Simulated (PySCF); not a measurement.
# One shape, several levels: singlet [H2O]2+

Wanted: a comparison of 3 runs (M06-2X/6-31G*, r2SCAN/6-31G*, NEVPT2(6,6)/6-31G*) of singlet [H2O]2+. The job is set up through a Python script.

The results are computed with PySCF 2.14.0.

4 further runs of the same task are left out: 1 that didn't finish, 3 set aside as unsound or not needed.

## (1) Starting point

[H2O]2+: 3 atoms, total charge +2, spin state singlet. SMILES of the parent species: `[OH2+]`. Geometry: relaxed at GFN2-xTB. That shape belongs to the parent species and isn't relaxed for this state.

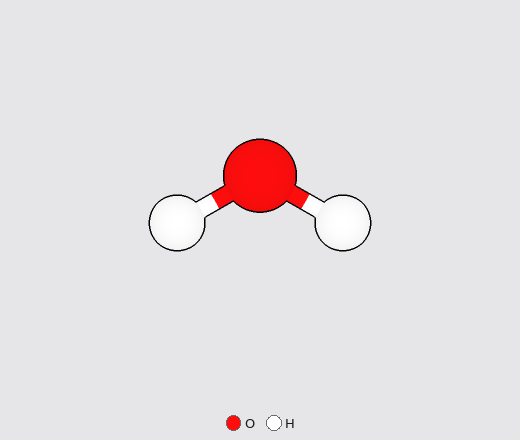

Viewed from a chosen angle; oxygen red, hydrogen white.

## (2) A single-point energy at M06-2X/6-31G(d) (spherical functions) (run 1)

The input, input.py:

```python
from pyscf import gto, dft

mol = gto.M(
    atom='''
O       -0.257730       0.170410      -0.119700
H        0.490020       0.658280       0.340630
H       -0.232290      -0.828700      -0.220940
''',
    verbose=3,
    max_memory=1860,
    spin=0,
    charge=2,
    basis='6-31g*',
)

mf = dft.RKS(mol, xc='m06-2x')
mf.conv_tol = 1e-10
mf.grids.level = 5
mf.kernel()
if not mf.converged:
    mf = mf.newton().run(mf.mo_coeff, mf.mo_occ)

etot = mf.e_tot
print('E(%s) = %.9f' % ('M06-2X', etot))
```

Launch:

```bash
$ OMP_NUM_THREADS=1 python input.py
```

Standard output:

```text
converged SCF energy = -74.8734361514039
E(M06-2X) = -74.873436151
```

It took 2.2 s on 1 thread of Arm Neoverse V1, shared host; peak memory 0.17 GiB.

## (3) The energy at r2SCAN/6-31G(d) (spherical functions) (run 2)

The input, run.py:

```python
from pyscf import gto, dft

molecule = gto.M(
    atom=[
    ('O', (-0.257730, 0.170410, -0.119700)),
    ('H', (0.490020, 0.658280, 0.340630)),
    ('H', (-0.232290, -0.828700, -0.220940)),
],
    verbose=3,
    spin=0,
    max_memory=1860,
    charge=2,
    basis='6-31g*',
)

myscf = dft.RKS(molecule, xc='r2scan')
myscf.grids.level = 5
myscf.conv_tol = 1e-10
myscf.kernel()
if not myscf.converged:
    myscf = myscf.newton().run(myscf.mo_coeff, myscf.mo_occ)

e_tot = myscf.e_tot
print(f'total energy: {e_tot:.8f} hartree')
```

Launch:

```bash
$ OMP_NUM_THREADS=1 python run.py
```

Standard output:

```text
converged SCF energy = -74.8508429167462
total energy: -74.85084292 hartree
```

Wall time 1.9 s (1 thread of Arm Neoverse V1, shared host); peak memory 0.17 GiB.

## (4) The energy at NEVPT2(6,6)/6-31G(d) (spherical functions) (run 3)

The input, calc.py:

```python
import numpy
from pyscf import gto, scf, mp, mcscf, mrpt

mol = gto.M(
    atom='O -0.257730 0.170410 -0.119700; H 0.490020 0.658280 0.340630; H -0.232290 -0.828700 -0.220940',
    charge=2,
    verbose=4,
    basis='6-31g*',
    max_memory=1860,
)

mf = scf.RHF(mol)
mf.conv_tol = 1e-10
mf.kernel()
if not mf.converged:
    mf = mf.newton().run(mf.mo_coeff, mf.mo_occ)

pt = mp.MP2(scf.addons.convert_to_uhf(mf)).run()
noons, natorbs = mcscf.addons.make_natural_orbitals(pt)
print('natural occupations', numpy.round(noons[:40], 4))
cas = mcscf.CASSCF(mf, 6, 6)
cas.fix_spin_(ss=0.0)
cas.natorb = True
cas.kernel(natorbs)
e_pt2 = mrpt.NEVPT(cas).kernel()
etot = cas.e_tot + e_pt2
print('E = %.10f Eh' % etot)
```

Launch:

```bash
$ OMP_NUM_THREADS=1 python calc.py
```

Standard output:

```text
PySCF version 2.14.0

[INPUT] num. atoms = 3
[INPUT] num. electrons = 8
[INPUT] charge = 2
[INPUT] spin (= nelec alpha-beta = 2S) = 0
[INPUT] symmetry False subgroup None
[INPUT] Mole.unit = angstrom
[INPUT] Symbol           X                Y                Z      unit          X                Y                Z       unit  Magmom
[INPUT]  1 O     -0.257730000000   0.170410000000  -0.119700000000 AA   -0.487039114084   0.322028228887  -0.226200217110 Bohr   0.0
[INPUT]  2 H      0.490020000000   0.658280000000   0.340630000000 AA    0.926003595559   1.243968913279   0.643697409811 Bohr   0.0
[INPUT]  3 H     -0.232290000000  -0.828700000000  -0.220940000000 AA   -0.438964481475  -1.566016039427  -0.417516089961 Bohr   0.0

[... 42 lines left out ...]
converged SCF energy = -74.5963109167566
[... 33 lines left out ...]
sorting_mo_energy = False
[... 20 lines left out ...]
1-step CASSCF converged in   3 macro ( 30 JK   8 micro) steps
[... 2 lines left out ...]
Natural orbital (expansion on meta-Lowdin AOs) in CAS space
[... 34 lines left out ...]
CASSCF energy = -74.6667818711214
[... 6 lines left out ...]
Natural orbital (expansion on meta-Lowdin AOs) in CAS space
[... 42 lines left out ...]
Nevpt2 Energy = -0.058255183898606
E = -74.7250370550 Eh
```

It took 1.7 s on 1 thread of Arm Neoverse V1, shared host; peak memory 0.12 GiB.

## (5) Overview of the runs

```csv
run,level,integration grid,active selection,energy (Eh),HOMO energy (eV),LUMO energy (eV),HOMO–LUMO gap (eV),wall time
1,M06-2X/6-31G* (spherical functions),5,–,-74.873436,-39.74,-30.96,8.78,2.2 s
2,r2SCAN/6-31G* (spherical functions),5,–,-74.850843,-35.90,-34.86,1.04,1.9 s
3,"NEVPT2(6,6)/6-31G* (spherical functions)",–,mp2 natural orbitals,-74.725037,-43.52,-25.26,18.26,1.7 s
```

## (6) Summary of results

| quantity | value |
| --- | --- |
| run 3: total energy | -74.72504 Eh |
| run 3: HOMO energy (Hartree–Fock orbitals) | -43.52 eV |
| run 3: LUMO energy (Hartree–Fock orbitals) | -25.26 eV |
| run 3: HOMO–LUMO gap (Hartree–Fock orbitals) | 18.26 eV |

Totals of different functionals can't be ranked against each other. All runs together took 5.9 s, the longest 2.2 s.
